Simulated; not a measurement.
## Geometry relaxation, with input and output: TaO$_{2}$ (part 1 of 2)

TaO$_{2}$ (3 atoms in the cell), computed with DFT PBE, scalar-relativistic, plane waves, PAW, spin-polarised.

The structure was built on a prototype by a generator; it need not be a known phase. It belongs to a series of runs on one base structure; here: volume × 1.070.

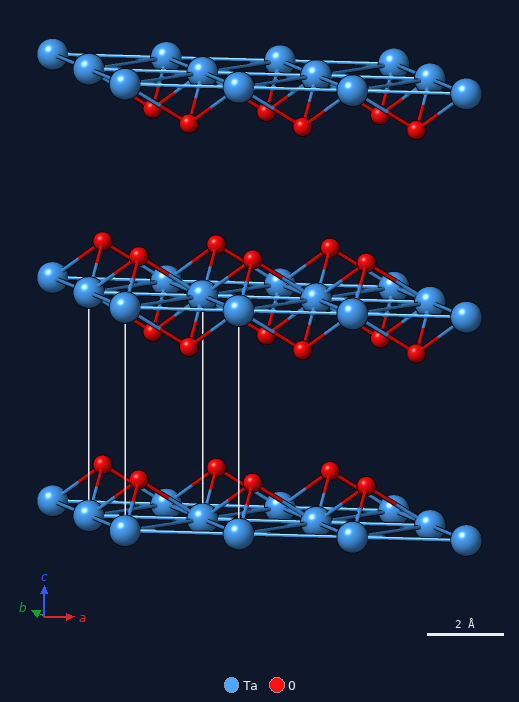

The structure as given in the input (ball-and-stick view of the cell of the calculation, repeated 3 × 2 × 2, seen slightly off an axis). An atom can appear more than once, as a periodic image. Near neighbours in the periodic cell (some may lie outside the picture): Ta has 6 O at 2.10 Å and 6 Ta at 3.07 Å; O has 3 Ta at 2.10 Å.

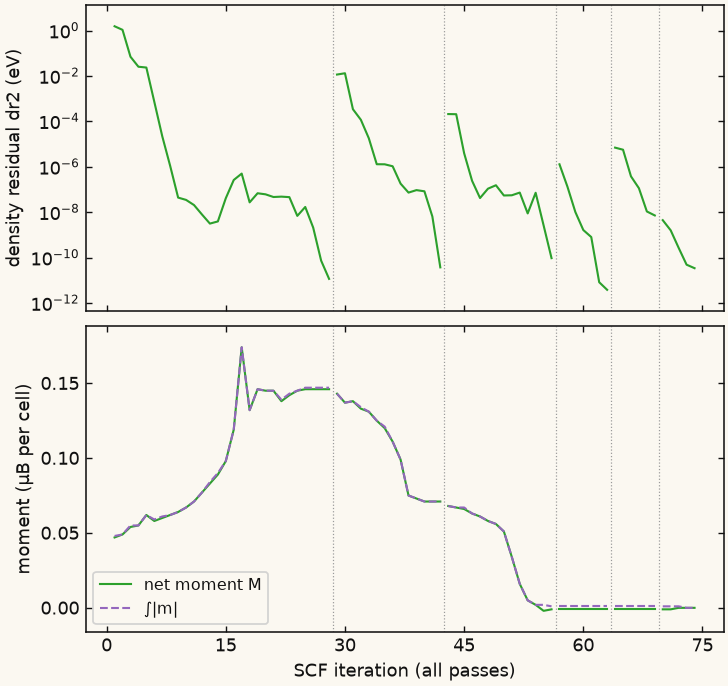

Convergence of the self-consistent field: density residual dr2 and magnetic moment against the SCF iteration. The dotted lines part the SCF passes of the relaxation: geometry steps, rejected trials and re-solves on a re-selected basis. The 6 passes take 5 to 28 iterations each, 74 in all. The net moment starts and ends at 0.0 μB per cell, and ∫|m| falls to zero.

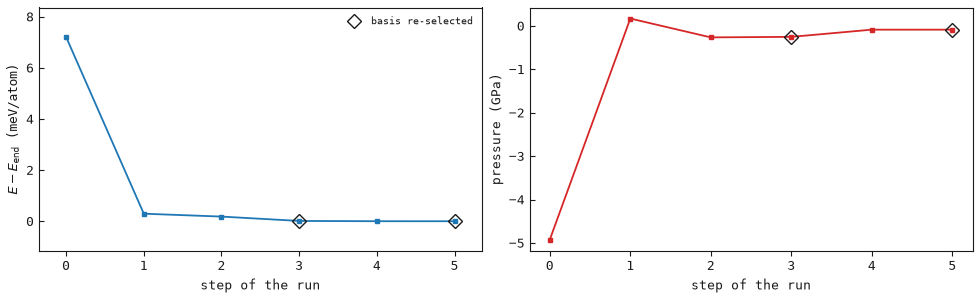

Progress of the relaxation, step by step (the first geometry is step 0 here and step 1 in the log).

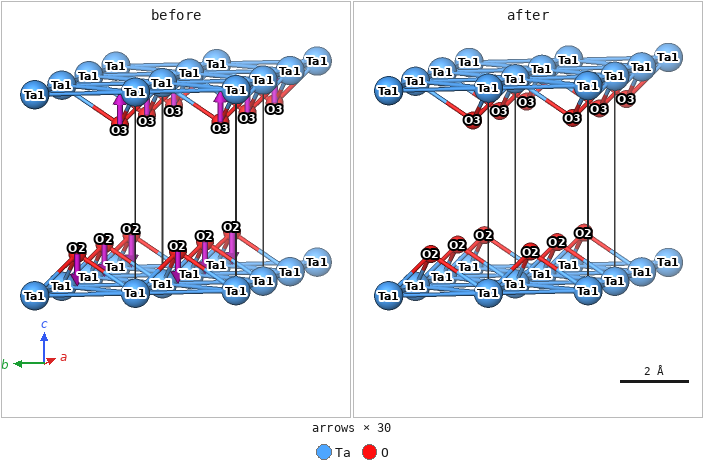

Before (left) and after (right) the relaxation, at one scale (ball-and-stick view of the cell of the calculation, repeated 3 × 2 × 1, seen at an oblique angle). The pink arrows give the displacements (without the part carried along by the change of the cell), magnified 30 times. The energy falls by 7.2 meV per atom in 3 geometry steps. The largest force component goes from 0.49 to 0.0008 eV/Å. Pressure: −4.92 GPa at the start and −0.09 GPa at the end. 1 further SCF at an unchanged geometry re-selected the plane-wave basis for the new cell. The largest moves relative to the cell, 0.033 Å, are those of O2 and O3. Ta stays in place. The drawn cell changes at constant volume: a = b 3.075 → 3.045 Å (−1.0 %), c 5.963 → 6.081 Å (+2.0 %). Among the contacts that change: Ta1–Ta1 3.075 → 3.045 Å, Ta1–O2 2.104 → 2.084 Å. The space group stays P-3m1 (No. 164). The energy change given includes the shifts at the re-selections in mid-walk, which come without any move. A last SCF at the same geometry on a re-selected plane-wave basis shifts the energy by next to nothing (0.0 meV per atom). (Atoms are counted from 1 in the order of the input.)

The input that produced these results follows, with the program's output.

Input file
```yaml
crystal:
  lattice:
    - [3.0746612476, 0.0, 0.0]
    - [-1.5373306238, 2.6627347485, 0.0]
    - [0.0, 0.0, 5.9634876482]
  atoms:
    - { symbol: Ta, position: [0.0, 0.0, 0.0], spin: 0.05 }
    - { symbol: O, position: [0.3333333333, 0.6666666667, 0.1894072473] }
    - { symbol: O, position: [0.6666666667, 0.3333333333, 0.8105927527] }
basis:
  ecutwfc: 420
  ecutrho_ratio: 4
kpoints:
  mp_grid: { grid: [12, 12, 6] }
hamiltonian:
  xc: pbe
scf:
  occupations: { method: gaussian, width: 0.05 }
output:
  forces: true
  stress: true
  eigenvalues: true
  populations: true
magnetization:
  spin_polarized: true
relax:
  f_tol: 0.01
  max_steps: 40
  cell: { stress_tol: 0.1, fix: [volume] }
```

Launch command:
```bash
dft run input.yaml --threads 2 --pin off --max-ram 2662MiB --backend cpu --events-out ev --progress --plain --runs-dir out
```

What the program printed
```
Engine: dft, aarch64-unknown-linux-gnu
Pseudopotentials: kind: paw
Pseudopotential: Ta, paw, valence charge 13, recommended cutoff 420 eV (normal), Ta.paw
Pseudopotential: O, paw, valence charge 6, recommended cutoff 420 eV (normal), O.paw
Functional definition: PBE
  parameter kappa = 0.804
  parameter beta = 0.06672455060314922
  exchange = pbe_x(kappa = kappa, mu = beta*pi^2/3)
  correlation = pbe_c(beta = beta)
Crystal: 3 atoms, lattice volume = 48.823 Å³
Basis set: ecut = 420 eV, 967 PW (Γ), exchange–correlation on 48×48×80 points (8 copies of the dense FFT grid, shifted against one another)
Bands: 17, of which v1, the nominal top of the filled ones, is band 13 counted from 1 (12 counted from 0)
Symmetry: 12 space group operations
Space group: P-3m1 (ITA 164), of the structure as read, at distance tolerance 3.7e-5 Å
Magnetic group: BNS 164.85 (UNI 1315), of the structure as read, at distance tolerance 3.7e-5 Å
k-points: 100 of 864
Non-local potential: Ta, projectors of the file, l = 0: 3, l = 1: 2, l = 2: 2, l = 3: 1
Non-local potential: O, projectors of the file, l = 0: 2, l = 1: 2, l = 2: 1
PAW form: soft (Blöchl's): semilocal exchange-correlation on the pseudo side does not see the compensation charge
PAW one-centre angular grid: Ta, 590 points (default); XC on 64 Gauss nodes
PAW one-centre angular grid: O, 110 points (default); XC on 64 Gauss nodes
Initial density: superposition of atomic densities (chi_scale 0.1, normalization cell, long waves kept (reshape's long-wave potential 0.22 eV rms))
Starting moments: Σ|m| = 0.05 μB on 1 of 3 sites
Initial wavefunctions: pseudopotential atomic-orbital guess
Functional: x = pbe(κ = 0.804, μ = 0.2195149727645171), c = pbe(β = 0.06672455060314922)
SCF iter   1: F=—  HF=-11069.508804 eV  |F-HF|=—  |Δ(HF+E_count)|=         —  Δρ=2.42e-2 (↑2.42e-2 ↓2.42e-2)  dr2=1.54e0  dr2_m=1.07e-4  M=0.047 μB ∫|m|=0.048 μB  β_m=0.30  ethr=3.10e-3  ⟨swp⟩=6.0  Hψ=19424  notcnv=0
Mixer restart at iter 1: flushing history
preconditioner: auto → none  [metal: Δε(μ)=0.003 eV  Ē_g=11.628 eV  σ=0.050 eV  W_gap=0.04  n_scr=10 (ndim 8)  ℏωp=21.9 eV  f_vac=0.230  D(μ)=3.12/eV (n_scr^D=36)  sad-step TF]
SCF iter   2: F=—  HF=-11069.399450 eV  |F-HF|=—  |Δ(HF+E_count)|=   1.09e-1  Δρ=1.80e-2 (↑1.79e-2 ↓1.80e-2)  dr2=1.07e0  dr2_m=6.03e-5  M=0.049 μB ∫|m|=0.049 μB  β_m=0.53  ethr=3.10e-3  ⟨swp⟩=1.0  Hψ=5000  notcnv=0
SCF iter   3: F=—  HF=-11069.067323 eV  |F-HF|=—  |Δ(HF+E_count)|=   3.32e-1  Δρ=7.33e-3 (↑7.32e-3 ↓7.33e-3)  dr2=7.00e-2  dr2_m=1.08e-5  M=0.054 μB ∫|m|=0.055 μB  β_m=0.57  ethr=3.10e-3  ⟨swp⟩=2.8  Hψ=6008  notcnv=0  defer=48
SCF iter   4: F=—  HF=-11069.057335 eV  |F-HF|=—  |Δ(HF+E_count)|=         —  Δρ=3.40e-3 (↑3.40e-3 ↓3.20e-3)  dr2=2.54e-2  dr2_m=1.52e-5  M=0.055 μB ∫|m|=0.055 μB  β_m=0.57  ethr=2.80e-4  ⟨swp⟩=2.7  Hψ=6889  notcnv=0  defer=48
Mixer restart at iter 4: flushing history
SCF iter   5: F=—  HF=-11069.068679 eV  |F-HF|=—  |Δ(HF+E_count)|=   1.13e-2  Δρ=3.54e-3 (↑3.53e-3 ↓3.54e-3)  dr2=2.34e-2  dr2_m=1.12e-5  M=0.062 μB ∫|m|=0.062 μB  β_m=0.45  ethr=1.02e-4  ⟨swp⟩=2.4  Hψ=7206  notcnv=0  defer=38
SCF iter   6: F=—  HF=-11069.062542 eV  |F-HF|=—  |Δ(HF+E_count)|=   6.14e-3  Δρ=7.14e-4 (↑7.14e-4 ↓6.33e-4)  dr2=7.26e-4  dr2_m=4.16e-6  M=0.058 μB ∫|m|=0.059 μB  β_m=0.57  ethr=9.35e-5  ⟨swp⟩=2.1  Hψ=5956  notcnv=0  defer=38
SCF iter   7: F=—  HF=-11069.063739 eV  |F-HF|=—  |Δ(HF+E_count)|=   1.20e-3  Δρ=1.38e-4 (↑1.38e-4 ↓1.30e-4)  dr2=2.21e-5  dr2_m=1.06e-6  M=0.060 μB ∫|m|=0.061 μB  β_m=0.61  ethr=2.91e-6  ⟨swp⟩=2.1  Hψ=5221  notcnv=0  defer=38
SCF iter   8: F=—  HF=-11069.063780 eV  |F-HF|=—  |Δ(HF+E_count)|=   4.11e-5  Δρ=5.52e-5 (↑5.22e-5 ↓5.52e-5)  dr2=1.08e-6  dr2_m=8.51e-7  M=0.062 μB ∫|m|=0.062 μB  β_m=0.71  ethr=8.84e-8  ⟨swp⟩=2.3  Hψ=6109  notcnv=0  defer=38
SCF iter   9: F=—  HF=-11069.063782 eV  |F-HF|=—  |Δ(HF+E_count)|=   1.95e-6  Δρ=4.48e-5 (↑4.16e-5 ↓4.48e-5)  dr2=4.37e-8  dr2_m=8.27e-7  M=0.064 μB ∫|m|=0.064 μB  β_m=0.85  ethr=4.33e-9  ⟨swp⟩=2.0  Hψ=5536  notcnv=0  defer=38
SCF iter  10: F=—  HF=-11069.063783 eV  |F-HF|=—  |Δ(HF+E_count)|=   1.19e-6  Δρ=4.48e-5 (↑4.48e-5 ↓4.16e-5)  dr2=3.46e-8  dr2_m=8.31e-7  M=0.067 μB ∫|m|=0.067 μB  β_m=0.93  ethr=1.75e-10  ⟨swp⟩=3.2  Hψ=7477  notcnv=0  defer=38
SCF iter  11: F=—  HF=-11069.063785 eV  |F-HF|=—  |Δ(HF+E_count)|=   1.64e-6  Δρ=4.39e-5 (↑4.39e-5 ↓4.24e-5)  dr2=2.05e-8  dr2_m=8.30e-7  M=0.071 μB ∫|m|=0.071 μB  β_m=0.96  ethr=1.38e-10  ⟨swp⟩=3.8  Hψ=8607  notcnv=0  defer=38
SCF iter  12: F=—  HF=-11069.063787 eV  |F-HF|=—  |Δ(HF+E_count)|=   2.59e-6  Δρ=4.36e-5 (↑4.36e-5 ↓4.19e-5)  dr2=7.88e-9  dr2_m=8.16e-7  M=0.077 μB ∫|m|=0.077 μB  β_m=0.14  ethr=8.20e-11  ⟨swp⟩=3.9  Hψ=9241  notcnv=0  defer=38
SCF iter  13: F=—  HF=-11069.063790 eV  |F-HF|=—  |Δ(HF+E_count)|=   2.73e-6  Δρ=4.23e-5 (↑4.17e-5 ↓4.23e-5)  dr2=3.13e-9  dr2_m=7.88e-7  M=0.083 μB ∫|m|=0.084 μB  β_m=0.02  ethr=3.15e-11  ⟨swp⟩=4.0  Hψ=9721  notcnv=0  defer=38
SCF iter  14: F=—  HF=-11069.063793 eV  |F-HF|=—  |Δ(HF+E_count)|=   2.47e-6  Δρ=4.17e-5 (↑4.08e-5 ↓4.17e-5)  dr2=3.90e-9  dr2_m=7.59e-7  M=0.089 μB ∫|m|=0.090 μB  β_m=0.02  ethr=1.25e-11  ⟨swp⟩=4.5  Hψ=10267  notcnv=0  defer=38
SCF iter  15: F=—  HF=-11069.063796 eV  |F-HF|=—  |Δ(HF+E_count)|=   3.19e-6  Δρ=4.45e-5 (↑4.34e-5 ↓4.45e-5)  dr2=4.11e-8  dr2_m=8.51e-7  M=0.098 μB ∫|m|=0.098 μB  β_m=0.02  ethr=1.25e-11  ⟨swp⟩=5.1  Hψ=11253  notcnv=0  defer=38
SCF iter  16: F=—  HF=-11069.063803 eV  |F-HF|=—  |Δ(HF+E_count)|=   6.94e-6  Δρ=4.99e-5 (↑4.99e-5 ↓4.88e-5)  dr2=2.61e-7  dr2_m=9.80e-7  M=0.119 μB ∫|m|=0.119 μB  β_m=0.04  ethr=1.25e-11  ⟨swp⟩=5.2  Hψ=12328  notcnv=0  defer=38
SCF iter  17: F=—  HF=-11069.063794 eV  |F-HF|=—  |Δ(HF+E_count)|=   8.49e-6  Δρ=1.49e-4 (↑1.48e-4 ↓1.49e-4)  dr2=4.99e-7  dr2_m=9.65e-6  M=0.174 μB ∫|m|=0.174 μB  β_m=0.17  ethr=1.25e-11  ⟨swp⟩=6.2  Hψ=14263  notcnv=0  defer=38  recentre
SCF iter  18: F=-11069.063807 eV  HF=-11069.063807 eV  |F-HF|=2.66e-8  |Δ(HF+E_count)|=   1.28e-5  Δρ=3.54e-5 (↑3.39e-5 ↓3.54e-5)  dr2=2.70e-8  dr2_m=5.29e-7  M=0.132 μB ∫|m|=0.132 μB  β_m=0.24  ethr=1.25e-11  ⟨swp⟩=6.0  Hψ=13823  notcnv=0  defer=38
SCF iter  19: F=-11069.063809 eV  HF=-11069.063808 eV  |F-HF|=3.29e-7  |Δ(HF+E_count)|=   1.32e-6  Δρ=5.09e-5 (↑4.65e-5 ↓5.09e-5)  dr2=6.79e-8  dr2_m=1.05e-6  M=0.146 μB ∫|m|=0.146 μB  β_m=0.24  ethr=1.25e-11  ⟨swp⟩=5.2  Hψ=12005  notcnv=0  defer=38
SCF iter  20: F=-11069.063809 eV  HF=-11069.063809 eV  |F-HF|=2.48e-7  |Δ(HF+E_count)|=   1.23e-7  Δρ=4.75e-5 (↑4.22e-5 ↓4.75e-5)  dr2=6.09e-8  dr2_m=8.87e-7  M=0.145 μB ∫|m|=0.145 μB  β_m=0.25  ethr=1.25e-11  ⟨swp⟩=3.1  Hψ=7352  notcnv=0  defer=38
SCF iter  21: F=-11069.063809 eV  HF=-11069.063809 eV  |F-HF|=2.25e-7  |Δ(HF+E_count)|=   6.92e-8  Δρ=4.48e-5 (↑3.97e-5 ↓4.48e-5)  dr2=4.64e-8  dr2_m=7.91e-7  M=0.145 μB ∫|m|=0.145 μB  β_m=0.05  ethr=1.25e-11  ⟨swp⟩=2.2  Hψ=6021  notcnv=0  defer=38
SCF iter  22: F=-11069.063808 eV  HF=-11069.063808 eV  |F-HF|=1.28e-7  |Δ(HF+E_count)|=   3.13e-7  Δρ=2.04e-5 (↑1.62e-5 ↓2.04e-5)  dr2=4.82e-8  dr2_m=1.17e-7  M=0.138 μB ∫|m|=0.139 μB  β_m=0.25  ethr=1.25e-11  ⟨swp⟩=5.1  Hψ=11059  notcnv=0  defer=38  recentre
SCF iter  23: F=-11069.063809 eV  HF=-11069.063809 eV  |F-HF|=1.38e-7  |Δ(HF+E_count)|=   4.53e-7  Δρ=1.65e-5 (↑1.38e-5 ↓1.65e-5)  dr2=4.58e-8  dr2_m=8.14e-8  M=0.142 μB ∫|m|=0.143 μB  β_m=0.62  ethr=1.25e-11  ⟨swp⟩=4.0  Hψ=9782  notcnv=0  defer=38
SCF iter  24: F=-11069.063809 eV  HF=-11069.063809 eV  |F-HF|=1.87e-8  |Δ(HF+E_count)|=   2.69e-7  Δρ=6.41e-6 (↑6.41e-6 ↓5.94e-6)  dr2=6.85e-9  dr2_m=1.38e-8  M=0.145 μB ∫|m|=0.145 μB  β_m=0.75  ethr=1.25e-11  ⟨swp⟩=4.0  Hψ=9503  notcnv=0  defer=38
SCF iter  25: F=-11069.063809 eV  HF=-11069.063809 eV  |F-HF|=1.19e-8  |Δ(HF+E_count)|=   5.72e-8  Δρ=3.37e-6 (↑1.98e-6 ↓3.37e-6)  dr2=1.69e-8  dr2_m=7.49e-10  M=0.146 μB ∫|m|=0.147 μB  β_m=0.62  ethr=1.25e-11  ⟨swp⟩=3.5  Hψ=8538  notcnv=0  defer=38
SCF iter  26: F=-11069.063809 eV  HF=-11069.063809 eV  |F-HF|=1.55e-9  |Δ(HF+E_count)|=  7.60e-10  Δρ=1.78e-6 (↑1.78e-6 ↓8.53e-7)  dr2=2.08e-9  dr2_m=2.86e-10  M=0.146 μB ∫|m|=0.147 μB  β_m=0.56  ethr=1.25e-11  ⟨swp⟩=3.0  Hψ=6781  notcnv=0  defer=38
SCF iter  27: F=-11069.063809 eV  HF=-11069.063809 eV  |F-HF|=9.09e-12  |Δ(HF+E_count)|=  2.07e-10  Δρ=4.24e-7 (↑4.24e-7 ↓3.64e-7)  dr2=7.32e-11  dr2_m=5.10e-11  M=0.146 μB ∫|m|=0.147 μB  β_m=0.68  ethr=8.31e-12  ⟨swp⟩=2.1  Hψ=4797  notcnv=0  defer=38
SCF iter  28: F=-11069.063809 eV  HF=-11069.063809 eV  |F-HF|=3.64e-12  |Δ(HF+E_count)|=  1.04e-10  Δρ=1.18e-7 (↑1.18e-7 ↓8.93e-8)  dr2=1.15e-11  dr2_m=2.46e-12  M=0.146 μB ∫|m|=0.147 μB  ethr=1.00e-12  ⟨swp⟩=2.3  Hψ=10829  notcnv=0
at 4 of the mixer's solves, the last at iteration 20, it left a direction of its history that read negative out of its fit and stepped the other way along it
SCF 1 converged in 28 iterations: F = -11069.063809 eV  dr2 = 1.15e-11
  greatest PAW one-centre occupation: 0.999 electrons in one spin orbital (limit 2), on the Ta atom at site 0 (counted from 0), in its partial waves of l = 0
relax step   1: F+E_penalty+E_count = -11069.06380912 eV  Δ(F+E_penalty+E_count) = +0.000e0 eV  max|allowed force component| = 4.928e-1 eV/Å  Δτ_max = 0.0000 Å  P = -4.924 GPa  Ω = 48.823 Å³  fix = [volume]  reactions: volume -4.924 GPa  (28 SCF iters, dr2 threshold 1.00e-7 eV, accepted)
Basis set: ecut = 420 eV, 957 PW (Γ), exchange–correlation on 48×48×80 points (8 copies of the dense FFT grid, shifted against one another)
Initial density: handed on by an earlier stage of this run
Starting moments: Σ|m| = 0.05 μB on 1 of 3 sites; this step starts from the density that it was given
Initial wavefunctions: those handed on with the density
iter 1 solved again at ethr=4.56e-5 eV; its pass at ethr=3.10e-3 eV (dr2=1.14e-2 eV) is discarded
```

Run time: the PBE fixed-volume relaxation behind this (3 atoms in its input) took 57 s on 2 threads of Arm Neoverse V2, with a peak memory of 0.43 GiB. The host was shared, so the time is rough. The program was a development build.
